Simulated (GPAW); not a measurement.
# Carbon nanotube (4, 4); one C replaced by P: one junction, three ways to compute it

The conductance of a carbon nanotube (4, 4); one C replaced by P at zero bias, for electrons of each energy, on one geometry (GPAW), by PBE and SZP basis; PBE and SZ basis; LDA and SZP basis. SZ, SZP and DZP are atomic-orbital bases of growing size. The atoms stand where they were built, without relaxation. Both spins are treated alike.

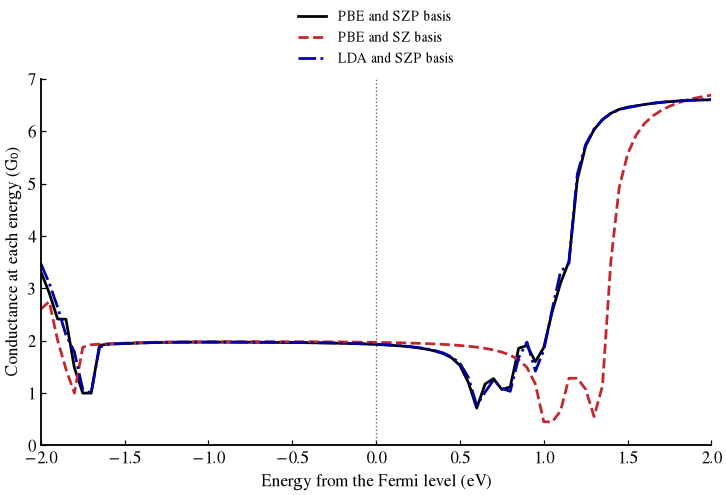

| run | conductance at the Fermi level (G₀ = 2e²/h) |
| --- | --- |
| PBE and SZP basis | 1.93 |
| PBE and SZ basis | 1.97 |
| LDA and SZP basis | 1.93 |

At the Fermi level the conductances lie within 3 % of each other. The largest difference from the first one anywhere in the window is 5.5 G₀. Peaks and dips narrower than the step between energies can be missed or misdrawn.

Measured cost of this study's runs, whether or not they are used above (GPAW, transmission, PC191, 192 atoms, k-mesh 1×1×3, transverse mesh 1×1), all on 1 thread of Arm Neoverse V1, shared host:

| level | basis | wall time |
| --- | --- | --- |
| PBE, LCAO | szp(dzp) | 43 min |
| PBE, LCAO | sz(dzp) | 6.5 min |
| LDA, LCAO | szp(dzp) | 41 min |
